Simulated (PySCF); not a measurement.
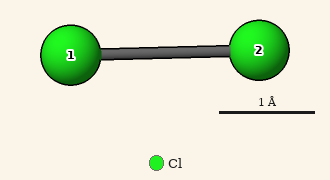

*The input geometry (ball-and-stick view, seen at a tilt; atoms are numbered from 1 in the order of the input).*

Bond lengths as drawn: Cl–Cl 2.02 Å.

**Run report: Cl2, excited-state calculation**

Cl2, computed with TDA (BP86)/pcseg-1, RKS (PySCF 2.14.0).

The geometry comes from this level: GFN2-xTB.

### The input (input.py)
```python
# ClCl
from pyscf import gto, dft, tdscf

molecule = gto.M(
    atom='start.xyz',
    max_memory=1860,
    verbose=3,
    basis='pcseg-1',
)

calc0 = dft.RKS(molecule, xc='bp86')
calc0.conv_tol = 1e-10
calc0.grids.level = 4
calc0.kernel()
if not calc0.converged:
    calc0 = calc0.newton().run(calc0.mo_coeff, calc0.mo_occ)

e_tot = calc0.e_tot
print('E = %.10f Eh' % e_tot)

td = calc0.TDA()
td.nstates = 3
td.kernel()
td.analyze()
roots = td.e * 27.211386
osc = td.oscillator_strength()
print('state   eV      nm      f')
for i, (w, f) in enumerate(zip(roots, osc), 1):
    print('%3d %9.4f %8.1f %9.5f' % (i, w, 1239.842 / w, f))
```

### File start.xyz
```
2
Cl2
Cl     0.859850    -0.286310     0.440860
Cl    -0.859850     0.286310    -0.440860
```

Command:
```bash
OMP_NUM_THREADS=1 python input.py
```

### Output
```
converged SCF energy = -920.421202114764
E = -920.4212021148 Eh
Excitation energies (eV)
[3.38247285 3.38247722 5.88994944]

** Singlet excitation energies and oscillator strengths **
state   eV      nm      f
  1    3.3825    366.5   0.00007
  2    3.3825    366.5   0.00007
  3    5.8899    210.5   0.00000
```

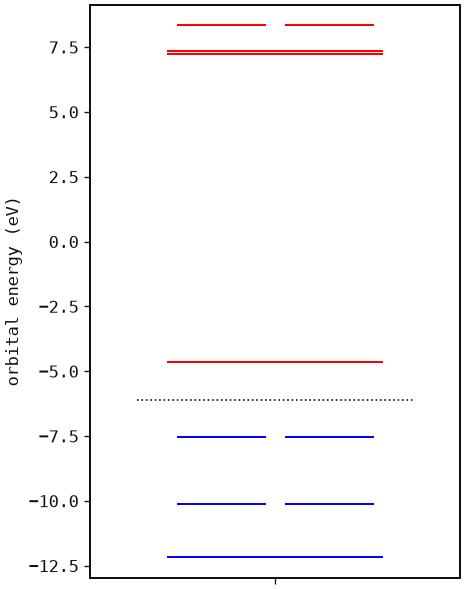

*Orbital energies near the frontier; the dotted line parts filled from empty levels, and levels within 0.02 eV of each other stand side by side.*

Highest filled −7.55 eV, lowest empty −4.66 eV, 2.89 eV apart.

### Summary

- outcome: converged
- total energy: −920.421202 hartree
- basis functions: 36
- HOMO: −7.55 eV
- LUMO: −4.66 eV
- dipole moment: 0.00 D
- lowest excitation: 3.38 eV
- hardware: 1 thread of Arm Neoverse V1, 24 GiB of memory available, shared host
- wall time: 4.8 s
- peak memory: 0.26 GiB
